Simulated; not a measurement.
**ClF2H3OW: molecular dynamics**

The plan is to follow the molecule's vibrations and see whether its bonds hold. The start is relaxed first. Runs: 150 steps of 1 fs under a Langevin thermostat at 1000 K; 150 steps of 0.5 fs under a Langevin thermostat at 500 K.

Method: RHF/def2-SVP.

### 1 The system as given

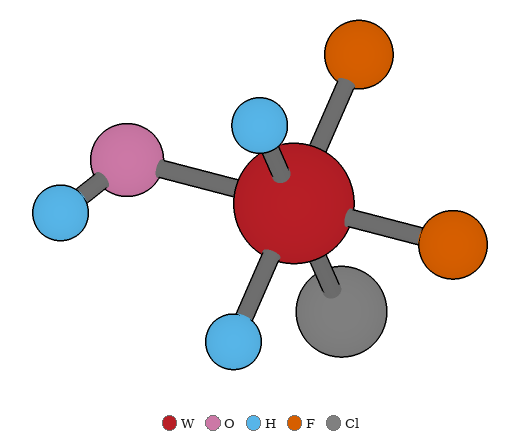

The starting structure, seen from a free direction (tungsten red, oxygen pink, hydrogen blue, fluorine orange, chlorine grey).

Structure file:

```xyz
8

W     0.0000    0.0000    0.0000
O     0.0000    0.0000    1.9400
H    -0.9095   -0.2814    2.2771
F     1.8500    0.0000    0.0000
Cl    0.0000    2.3900    0.0000
H    -1.7200    0.0000    0.0000
H     0.0000   -1.7200    0.0000
F     0.0000    0.0000   -1.8500
```

### 2 Preparing the start

input.yaml

```yaml
crystal:
  periodic: [false, false, false]
  atoms:
    - { symbol: W, position_ang: [0.0, 0.0, 0.0] }
    - { symbol: O, position_ang: [0.0, 0.0, 1.94] }
    - { symbol: H, position_ang: [-0.9095, -0.2814, 2.2771] }
    - { symbol: F, position_ang: [1.85, 0.0, 0.0] }
    - { symbol: Cl, position_ang: [0.0, 2.39, 0.0] }
    - { symbol: H, position_ang: [-1.72, 0.0, 0.0] }
    - { symbol: H, position_ang: [0.0, -1.72, 0.0] }
    - { symbol: F, position_ang: [0.0, 0.0, -1.85] }
basis:
  gaussian: { orbitals: def2-SVP }
hamiltonian:
  xc: hf
relax:
  f_tol: 0.02
  max_steps: 40
```

Command:

```console
$ dft run input.yaml --threads 1 --pin off --max-ram 2048MiB --backend cpu --events-out ev --progress --plain --runs-dir out
```

The program printed, shortened:

```text
Warning: RAYON_NUM_THREADS=1 ignored (pool sized by the plan → 1); use --threads N
[...]
Functional definition: HF
[...]
1107 factors; integrals over basis functions are off by at most 2.1e-4 eV
[...]
mean field -21796.32666348 eV, -801.0002308020 hartree, gradient 2.9e-5 eV, S^2 0.000000; 0 other end points of the search recorded, 0 dependent functions left out
[...]
reference -21796.32666348 eV, -801.0002308020 hartree; 30, 30 occupied and 77, 77 virtual orbitals, 1107 factors
relax step   1: F+E_penalty+E_count = -21796.32666348 eV  Δ(F+E_penalty+E_count) = +0.000e0 eV  max|allowed force component| = 3.319e0 eV/Å  Δτ_max = 0.0000 Å  (49 SCF iters, accepted)
[...]
relax step   5: F+E_penalty+E_count = -21798.29903455 eV  Δ(F+E_penalty+E_count) = -1.075e-1 eV  max|allowed force component| = 6.810e-1 eV/Å  Δτ_max = 0.1951 Å  (46 SCF iters, accepted)
[...]
relax step   9: F+E_penalty+E_count = -21798.50681761 eV  Δ(F+E_penalty+E_count) = -2.217e-2 eV  max|allowed force component| = 1.942e-1 eV/Å  Δτ_max = 0.1100 Å  (47 SCF iters, accepted)
[...]
relax step  13: F+E_penalty+E_count = -21798.51895948 eV  Δ(F+E_penalty+E_count) = -2.114e-3 eV  max|allowed force component| = 1.398e-1 eV/Å  Δτ_max = 0.0224 Å  (47 SCF iters, accepted)
[...]
relax step  16: F+E_penalty+E_count = -21798.52211542 eV  Δ(F+E_penalty+E_count) = -2.583e-4 eV  max|allowed force component| = 2.671e-2 eV/Å  Δτ_max = 0.0078 Å  (47 SCF iters, accepted)
[...]
relax step  17: F+E_penalty+E_count = -21798.52216404 eV  Δ(F+E_penalty+E_count) = -4.862e-5 eV  max|allowed force component| = 8.678e-3 eV/Å  Δτ_max = 0.0051 Å  (47 SCF iters, accepted)
1107 factors; integrals over basis functions are off by at most 9.0e-4 eV
mean field -21798.52216404 eV, -801.0809139595 hartree, gradient 1.9e-5 eV, S^2 0.000000; 1 other end points of the search recorded, 0 dependent functions left out
[...]
reference -21798.52216404 eV, -801.0809139595 hartree; 30, 30 occupied and 77, 77 virtual orbitals, 1107 factors
Total energy: -21798.52216404 eV, -801.0809139595 hartree
Atom 0 at     0.067555     0.081438     0.021783 Å, force     0.003238    -0.005708    -0.008678 eV/Å
Atom 1 at    -0.142353     0.009379     1.811512 Å, force    -0.001021     0.000588     0.006510 eV/Å
Atom 2 at    -0.159182     0.160134     2.743945 Å, force     0.000345     0.000286     0.001270 eV/Å
Atom 3 at     1.709561    -0.877158     0.153635 Å, force    -0.004485     0.001847    -0.000550 eV/Å
Atom 4 at    -0.933591     2.240985    -0.010594 Å, force    -0.001135     0.003727    -0.000094 eV/Å
Atom 5 at    -1.505542    -0.218448    -0.387499 Å, force     0.002277     0.000071     0.000808 eV/Å
Atom 6 at    -0.435986    -1.462060    -0.275777 Å, force     0.000985    -0.001056    -0.000957 eV/Å
Atom 7 at     0.620037     0.454331    -1.689904 Å, force    -0.000205     0.000245     0.001691 eV/Å
Dipole moment:    -0.250648    -0.226476     0.769038 e Å
```

Run time: 61 s. Hardware: 1 thread of Arm Neoverse V2, shared host; peak memory 0.22 GiB.

The steps of the relaxation:

| step | energy from step 1 (eV) | largest force component (eV/Å) |
| --- | --- | --- |
| 1 | 0.0000 | 3.3188 |
| 2 | -1.1140 | 1.4744 |
| 3 | -1.5785 | 1.6036 |
| 4 | -1.8649 | 0.6617 |
| 5 | -1.9724 | 0.6810 |
| 6 | -2.0335 | 0.6701 |
| 7 | -2.0841 | 0.6389 |
| 8 | -2.1580 | 0.4935 |
| 9 | -2.1802 | 0.1942 |
| 10 | -2.1856 | 0.3931 |
| 11x | -1.9943 | 4.1331 |
| 12 | -2.1902 | 0.4405 |
| 13 | -2.1923 | 0.1398 |
| 14 | -2.1949 | 0.0531 |
| 15 | -2.1952 | 0.0656 |
| 16 | -2.1955 | 0.0267 |
| 17 | -2.1955 | 0.0087 |

Step 1 is the start. 1 step was tried and not accepted (marked x).

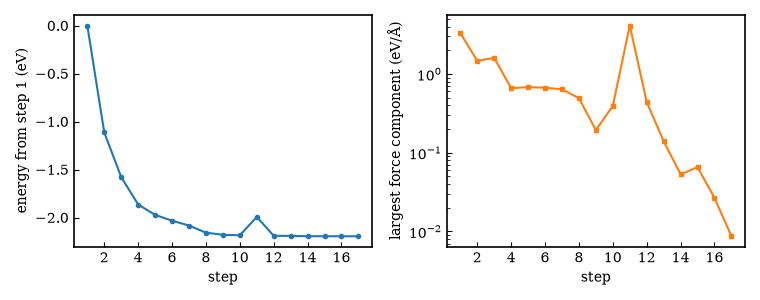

Energy and largest force along the relaxation.

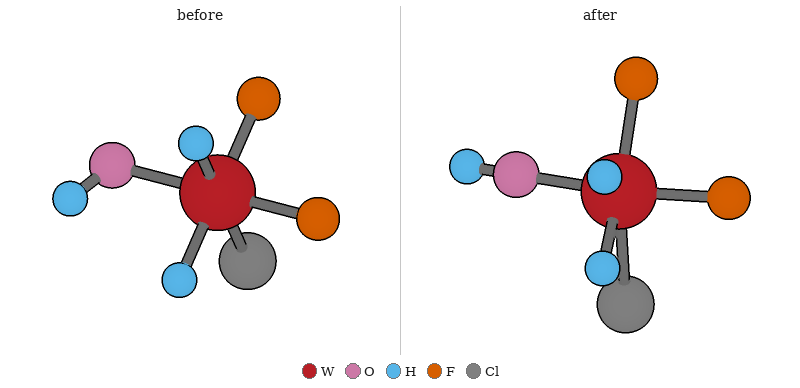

The structure before (left) and after (right), drawn at the same scale.

After: Bond lengths: W1–O2 1.803 Å, O2–H3 0.945 Å, W1–F4 1.906 Å, W1–Cl5 2.381 Å, W1–H6 1.653 Å, W1–H7 1.651 Å, W1–F8 1.837 Å. Angles (14 of 16 angles, heavy atoms first): O2–W1–F4 90.7°, O2–W1–Cl5 90.0°, O2–W1–F8 165.4°, F4–W1–Cl5 145.0°, F4–W1–F8 84.7°, Cl5–W1–F8 86.0°, W1–O2–H3 167.2°, O2–W1–H6 97.3°, O2–W1–H7 96.1°, F4–W1–H6 138.2°, F4–W1–H7 78.8°, Cl5–W1–H6 76.2°, Cl5–W1–H7 135.9°, H6–W1–F8 95.3°.

### 3 Run 1

150 steps of 1 fs under a Langevin thermostat at 1000 K, from the relaxed start.

input.yaml

```yaml
crystal:
  periodic: [false, false, false]
  atoms:
    - { symbol: W, position_ang: [0.067555, 0.081438, 0.021783] }
    - { symbol: O, position_ang: [-0.142353, 0.009379, 1.811512] }
    - { symbol: H, position_ang: [-0.159182, 0.160134, 2.743945] }
    - { symbol: F, position_ang: [1.709561, -0.877158, 0.153635] }
    - { symbol: Cl, position_ang: [-0.933591, 2.240985, -0.010594] }
    - { symbol: H, position_ang: [-1.505542, -0.218448, -0.387499] }
    - { symbol: H, position_ang: [-0.435986, -1.46206, -0.275777] }
    - { symbol: F, position_ang: [0.620037, 0.454331, -1.689904] }
basis:
  gaussian: { orbitals: def2-SVP }
hamiltonian:
  xc: hf
md:
  timestep: 1.0
  n_steps: 150
  ensemble: nvt_langevin
  temperature: 1000.0
  initial_velocities: maxwell_boltzmann
  seed: 270334
  friction: 0.01
```

Command:

```console
$ dft run input.yaml --threads 1 --pin off --max-ram 2048MiB --backend cpu --events-out ev --progress --plain --runs-dir out
```

The program printed, shortened:

```text
Warning: RAYON_NUM_THREADS=1 ignored (pool sized by the plan → 1); use --threads N
[...]
[... 1 set-up line as earlier in the session ...]
[...]
1108 factors; integrals over basis functions are off by at most 3.2e-4 eV
[...]
mean field -21798.52221789 eV, -801.0809159386 hartree, gradient 7.9e-5 eV, S^2 0.000000; 0 other end points of the search recorded, 0 dependent functions left out
[...]
reference -21798.52221789 eV, -801.0809159386 hartree; 30, 30 occupied and 77, 77 virtual orbitals, 1108 factors
md step     0: t =     0.00 fs  T =   875.0 K  F+E_penalty+E_count = -21798.52221789 eV  E_kin = 0.904820 eV  (43 SCF iters)
[...]
md step    18: t =    18.00 fs  T =   550.8 K  F+E_penalty+E_count = -21797.81215535 eV  E_kin = 0.569524 eV  (47 SCF iters)
[...]
md step    36: t =    36.00 fs  T =   550.1 K  F+E_penalty+E_count = -21797.94320349 eV  E_kin = 0.568891 eV  (47 SCF iters)
[...]
md step    54: t =    54.00 fs  T =   559.5 K  F+E_penalty+E_count = -21797.94576721 eV  E_kin = 0.578618 eV  (52 SCF iters)
[...]
md step    72: t =    72.00 fs  T =   782.4 K  F+E_penalty+E_count = -21798.28611145 eV  E_kin = 0.809087 eV  (46 SCF iters)
md step    73: t =    73.00 fs  T =   893.8 K  F+E_penalty+E_count = -21798.30342853 eV  E_kin = 0.924211 eV  (46 SCF iters)
md step    74: t =    74.00 fs  T =   933.2 K  F+E_penalty+E_count = -21798.31933326 eV  E_kin = 0.964972 eV  (46 SCF iters)
```

### 4 The log goes on: dynamics from the start

Output, continued, shortened:

```text
md step    75: t =    75.00 fs  T =   949.5 K  F+E_penalty+E_count = -21798.32750424 eV  E_kin = 0.981822 eV  (47 SCF iters)
[...]
md step    94: t =    94.00 fs  T =   448.5 K  F+E_penalty+E_count = -21798.23524893 eV  E_kin = 0.463830 eV  (44 SCF iters)
[...]
md step   113: t =   113.00 fs  T =   374.0 K  F+E_penalty+E_count = -21797.98686936 eV  E_kin = 0.386722 eV  (48 SCF iters)
[...]
md step   132: t =   132.00 fs  T =   510.0 K  F+E_penalty+E_count = -21798.17475008 eV  E_kin = 0.527348 eV  (44 SCF iters)
[...]
md step   149: t =   149.00 fs  T =   810.4 K  F+E_penalty+E_count = -21798.20918867 eV  E_kin = 0.838012 eV  (47 SCF iters)
[...]
md step   150: t =   150.00 fs  T =   786.8 K  F+E_penalty+E_count = -21798.19921964 eV  E_kin = 0.813585 eV  (48 SCF iters)
Total energy: -21798.19921964 eV, -801.0690459718 hartree
Atom 0 at     0.108026    -0.061419    -0.206374 Å, force     1.345502    -1.044360     1.901616 eV/Å
Atom 1 at     0.501106    -0.070550     1.611571 Å, force    -0.102828     0.173688    -1.063122 eV/Å
Atom 2 at     1.185387    -0.194862     2.276902 Å, force    -0.538250     0.152749    -0.750495 eV/Å
Atom 3 at     1.965224    -0.532567    -0.404481 Å, force    -0.305272    -0.040419     0.101047 eV/Å
Atom 4 at    -1.290139     1.761607    -0.044824 Å, force    -0.619886     0.507819     0.151665 eV/Å
Atom 5 at    -1.456342    -0.802131    -0.052388 Å, force     1.173242     0.432648    -0.438400 eV/Å
Atom 6 at     0.080945    -1.731628    -0.180630 Å, force    -0.405980     0.243631    -0.431988 eV/Å
Atom 7 at     0.363102     0.377392    -1.990016 Å, force    -0.546528    -0.425755     0.529676 eV/Å
Dipole moment:    -0.026040    -0.256982     0.594960 e Å
```

Wall time 7.2 min (1 thread of Arm Neoverse V2, shared host); peak memory 0.22 GiB.

### 5 The trajectory

One step in 6; energies are changes from step 0:

```
time (fs)  T (K)  potential energy change (meV/atom)
      0.0    875                                 0.0
      6.0    850                                19.8
     12.0    552                                69.3
     18.0    551                                88.8
     24.0    686                                65.9
     30.0    751                                42.7
     36.0    550                                72.4
     42.0    509                                68.7
     48.0    674                                48.4
     54.0    560                                72.1
     60.0    495                                74.8
     66.0    564                                46.4
     72.0    782                                29.5
     78.0    832                                35.8
     84.0    477                                77.1
     90.0    472                                58.9
     96.0    459                                36.6
    102.0    583                                46.5
    108.0    573                                45.7
    114.0    492                                58.0
    120.0    407                                47.2
    126.0    421                                39.4
    132.0    510                                43.4
    138.0    567                                52.4
    144.0    473                                66.9
    150.0    787                                40.4
```

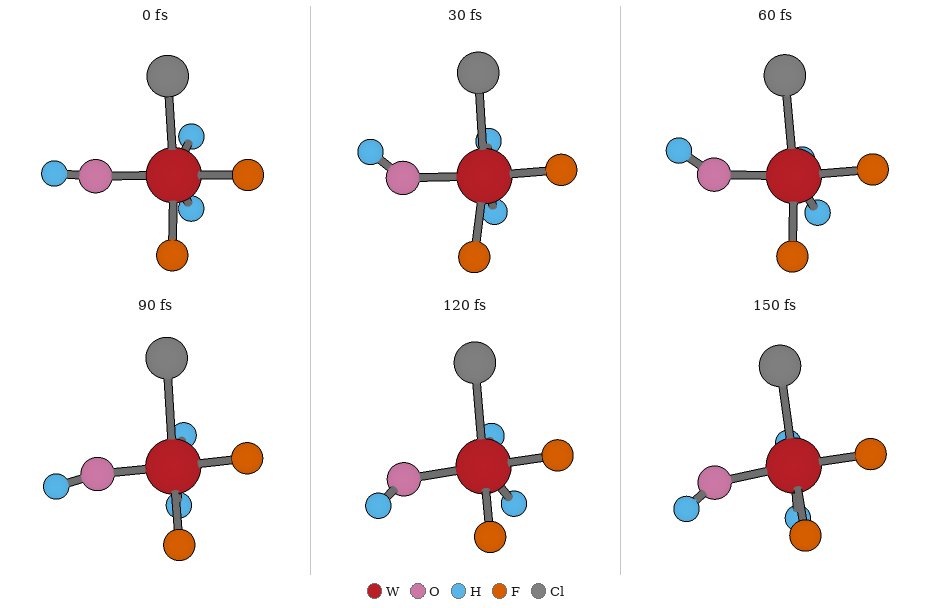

The system at six times, viewed from a chosen angle. Sticks join atoms within a bonding distance in each frame.

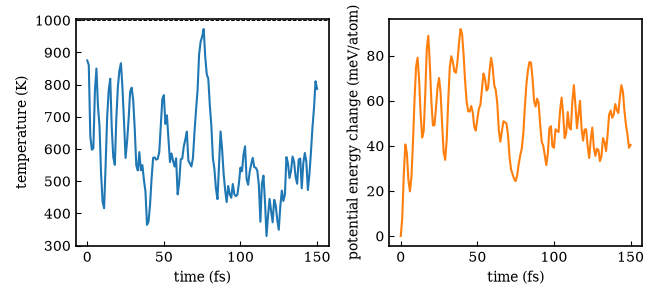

Time series of the run, each on its own scale. The dashed line is the set temperature.

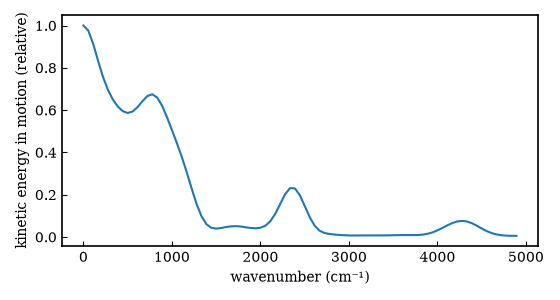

Power spectrum of the mass-weighted velocities; a run of 150 fs resolves no finer than about 440 cm⁻¹.

Maxima of the velocity power spectrum (cm⁻¹, relative height; resolution about 440 cm⁻¹): 780 (67).

(Continued in part 2 of 2.)
